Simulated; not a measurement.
# Single-point calculation of SiO

- system: SiO, multiplicity 3, SMILES O=[Si]
- method: BCCD(T)/def2-TZVPPD, UHF

The geometry is that of the parent species in another charge or spin state. The geometry comes from this level: PBE0-D4/def2-TZVP.

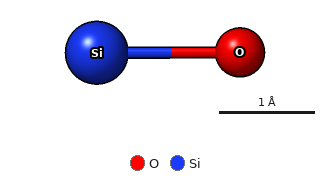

The structure as given in the input (ball-and-stick view, seen on its broad side).

Key numbers:

```tsv
quantity	value
outcome	converged
total energy	−364.015113 hartree
SCF energy	−363.727818 hartree
MP2 energy	−363.977817 hartree
correlation energy	−0.287294 hartree
(T) correction	−0.010070 hartree
basis functions	88
T1 diagnostic	0.019
⟨S²⟩	2.040
SCF solution under orbital rotations	stable
hardware	1 thread of Arm Neoverse V2, 24 GiB of memory available, shared host
wall time	19 s
peak memory	0.81 GiB
```

The input:
```yaml
crystal:
  periodic: [false, false, false]
  atoms:
    - symbol: O
      position_ang: [-0.640700, 0.231500, -0.324000]
    - symbol: Si
      position_ang: [0.640700, -0.231500, 0.324000]
basis:
  gaussian: {orbitals: def2-TZVPPD.json}
magnetization: {spin_polarized: true, initial_magnetization: 2}
correlation: {method: bccd_t, frozen_orbitals: {O: 1, Si: 5}}
accuracy: high
scf: {omitted_lower_state_checks: [cluster_reference, increment]}
```

Launched with:
```bash
dft run run.yaml --threads 1 --pin off --max-ram 3480MiB --events-out events.jsonl --progress --plain --runs-dir runs
```

Output:
```
Functional definition: HF
  name "HF"
  exchange = exact_x
  correlation = 0
these checks for a lower state are left out or cut short: cluster_reference, increment
1168 factors; integrals over basis functions are off by at most 3.9e-9 eV
mean field evaluation 1: about -9893.4122 eV, gradient 2.9e1 eV
mean field evaluation 2: about -9893.4146 eV, gradient 2.9e1 eV
mean field evaluation 4: about -9897.0352 eV, gradient 2.8e0 eV
mean field evaluation 8: about -9897.1542 eV, gradient 2.6e-1 eV
mean field evaluation 16: about -9897.1654 eV, gradient 9.1e-5 eV
mean field evaluation 32: about -9897.3727 eV, gradient 3.1e0 eV
mean field evaluation 64: about -9897.3272 eV, gradient 3.3e0 eV
mean field evaluation 96: about -9897.1614 eV, gradient 3.9e-1 eV
mean field evaluation 128: about -9897.4781 eV, gradient 2.6e0 eV
mean field evaluation 160: about -9897.1671 eV, gradient 1.1e-1 eV
mean field -9897.53815210 eV, -363.7278182975 hartree, gradient 6.2e-8 eV, S^2 2.039691; 15 other end points of the search recorded, 0 dependent functions left out
6 core orbitals not correlated: weight in the atoms' cores, before any rotation towards them, 1.000 or more for the frozen orbitals, at most 0.000 for the correlated occupied ones
reference -9897.53815210 eV, -363.7278182975 hartree; 6, 4 occupied and 76, 78 virtual orbitals, 1168 factors
second order -6.80281567 eV of doubles, -0.00000000 eV of singles
cycle   1  -7.26120067 eV  change   -4.6e-1 eV  update   7.2e-2
cycle   2  -7.48382755 eV  change   -2.2e-1 eV  update   3.0e-2
cycle   3  -7.54564636 eV  change   -6.2e-2 eV  update   1.7e-2
cycle   4  -7.53673203 eV  change    8.9e-3 eV  update   7.1e-3
cycle   5  -7.54011014 eV  change   -3.4e-3 eV  update   3.8e-3
cycle   6  -7.54255687 eV  change   -2.4e-3 eV  update   2.4e-3
cycle   7  -7.54278481 eV  change   -2.3e-4 eV  update   1.4e-3
cycle   8  -7.54353373 eV  change   -7.5e-4 eV  update   7.3e-4
cycle   9  -7.54373277 eV  change   -2.0e-4 eV  update   3.5e-4
cycle  10  -7.54360467 eV  change    1.3e-4 eV  update   1.4e-4
cycle  11  -7.54365630 eV  change   -5.2e-5 eV  update   5.1e-5
cycle  12  -7.54364101 eV  change    1.5e-5 eV  update   2.1e-5
cycle  13  -7.54365421 eV  change   -1.3e-5 eV  update   9.2e-6
cycle  14  -7.54365637 eV  change   -2.2e-6 eV  update   4.4e-6
cycle  15  -7.54365417 eV  change    2.2e-6 eV  update   2.3e-6
cycle  16  -7.54365323 eV  change    9.4e-7 eV  update   1.1e-6
cycle  17  -7.54365274 eV  change    4.9e-7 eV  update   5.7e-7
cycle  18  -7.54365289 eV  change   -1.5e-7 eV  update   2.9e-7
cycle  19  -7.54365316 eV  change   -2.7e-7 eV  update   1.5e-7
cycle  20  -7.54365321 eV  change   -4.8e-8 eV  update   8.4e-8
cycle  21  -7.54365321 eV  change   -3.9e-9 eV  update   5.3e-8
cycle  22  -7.54365323 eV  change   -1.7e-8 eV  update   3.7e-8
cycle  23  -7.54365323 eV  change    1.1e-9 eV  update   2.9e-8
cycle  24  -7.54365319 eV  change    3.8e-8 eV  update   8.4e-8
cycle  25  -7.54365321 eV  change   -2.0e-8 eV  update   3.3e-8
cycle  26  -7.54365321 eV  change   -4.6e-9 eV  update   1.3e-8
cycle  27  -7.54365322 eV  change   -1.1e-9 eV  update   5.6e-9
cycle  28  -7.54365322 eV  change  -3.1e-10 eV  update   2.8e-9
cycle  29  -7.54365322 eV  change   4.3e-10 eV  update   1.7e-9
cycle  30  -7.54365321 eV  change   5.7e-10 eV  update   1.1e-9
cycle  31  -7.54365321 eV  change   6.1e-10 eV  update  5.2e-10
perturbative correction -0.27402593 eV, -0.0100702671 hartree
Total energy: -9905.35583124 eV, -364.0151127069 hartree
Checks for a lower state left out: cluster_reference, increment
```
